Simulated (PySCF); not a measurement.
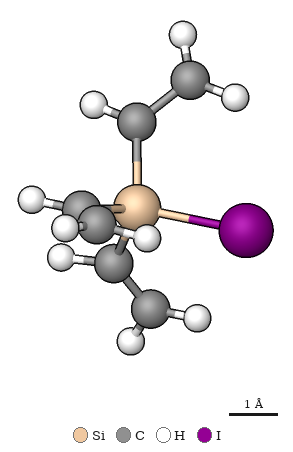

This is the input geometry for a relaxation of C₆H₉ISi. Style: ball-and-stick. Shown from a free direction.

The start comes from GFN2-xTB. Its atoms were then displaced at random by about 0.03 Å.

Method: PBE0-D3(BJ)/def2-SVP geometry optimisation, gas phase in PySCF.

```xyz
17

Si    0.0376   -0.1233   -0.0018
C    -0.2973    0.0486    1.8439
C    -1.0532   -0.7782    2.5637
H     0.3122    0.9020    2.3270
H    -1.5151   -1.6386    2.1324
H    -1.1111   -0.6355    3.6495
C     1.8410   -0.2039   -0.4155
C     2.4406   -1.1952   -1.0497
H     2.4196    0.6554   -0.0452
H     1.8308   -2.0801   -1.3414
H     3.4278   -1.2422   -1.2086
C    -0.7369    1.4715   -0.8455
C    -1.7921    1.4953   -1.8109
H    -0.3863    2.4277   -0.5360
H    -2.1777    0.5191   -2.1286
H    -2.0813    2.4142   -2.2098
I    -1.1869   -2.0374   -0.8633
```

Question: What does the optimiser find from here?

Answer: The atom that moves furthest after the best rigid fit is C13 (0.092 Å). Largest moves by element: C 0.092 Å, Si 0.088 Å, H 0.087 Å, I 0.056 Å. Among the contacts that change: Si1–C12 1.963 → 1.869 Å, C8–H11 1.001 → 1.095 Å, C12–C13 1.430 → 1.336 Å, C2–H4 1.155 → 1.100 Å. Bond angles that change, for instance: H15–C13–H16 125.2° → 116.5°, C12–C13–H15 116.1° → 121.7°, C3–C2–H4 122.2° → 118.0°. Over 7 geometry steps the energy falls by 0.774 eV.

The structure at the end:

```xyz
17

Si   -0.0386   -0.0833   -0.0213
C    -0.2802    0.0439    1.8273
C    -1.0143   -0.7656    2.5960
H     0.2413    0.8833    2.3114
H    -1.5558   -1.6204    2.1755
H    -1.1051   -0.6118    3.6768
C     1.7864   -0.2042   -0.4056
C     2.4086   -1.2006   -1.0420
H     2.3931    0.6484   -0.0653
H     1.8645   -2.0785   -1.4079
H     3.4885   -1.1828   -1.2258
C    -0.7508    1.4344   -0.8471
C    -1.7102    1.4700   -1.7766
H    -0.3174    2.3904   -0.5167
H    -2.1851    0.5556   -2.1494
H    -2.0636    2.4142   -2.2055
I    -1.1899   -2.0936   -0.8636
```

The end point in the same view:

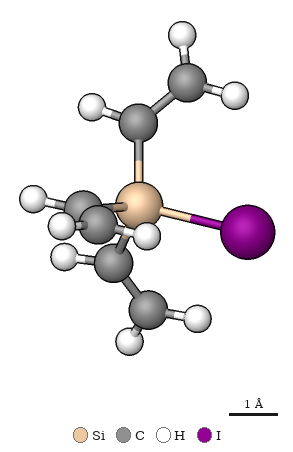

Timing: the PBE0-D3(BJ)/def2-SVP geometry optimisation behind this (17 atoms in its input) took 75 s of wall time on one thread of AMD EPYC 9R45, with a peak memory of 0.74 GiB. The host was shared, so the time is rough.
